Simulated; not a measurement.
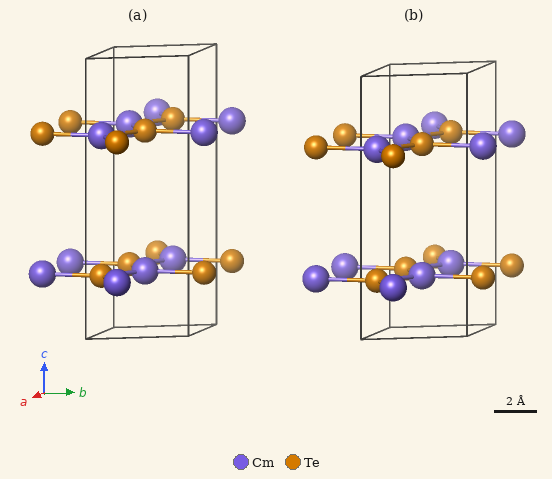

The structure of a crystal of CmTe (built on the hBN type) (coarse preliminary run) before (left) and after (right) a relaxation, at one scale.

The picture is a ball-and-stick view of the cell of the calculation, repeated 2 × 1 × 1 with one cell outlined, seen slightly off an axis.

Theory: DFT PBE+U, scalar-relativistic, plane waves, PAW. Settings: plane-wave cutoff 420 eV; k-point mesh 4 × 4 × 2; occupations gaussian; smearing width 0.05 eV; U Cm 4.0 eV; collinear spin; cell relaxed at fixed volume; force threshold 0.04 eV/Å; at most 40 steps.

Q: Summarise the run.

A: The atoms keep their places relative to the cell (all moves are under 0.005 Å). The drawn cell changes at constant volume: a = b 5.103 → 5.269 Å (+3.3 %), c 13.574 → 12.732 Å (−6.2 %). Among the contacts that change: Cm–Te 2.946 → 3.042 Å. The space group stays P6_3/mmc (No. 194). Over 2 accepted moves (3 points after the start) the energy falls by 0.147 eV per cell of the calculation. All forces vanish by symmetry, so only the cell relaxes. The pressure goes from 1.59 to −0.07 GPa. At 1 point the geometry stayed and the basis and grid were re-selected for the new cell (energy shift of 0.3 meV per cell of the calculation at most each time). The run may lie on a higher electronic state than the lowest, so the end point isn't shown to be the ground-state structure.

Cost: the PBE+U fixed-volume relaxation behind this (4 atoms in its input) took 43 s of wall time on 2 threads (processor not recorded). The program was a development build.
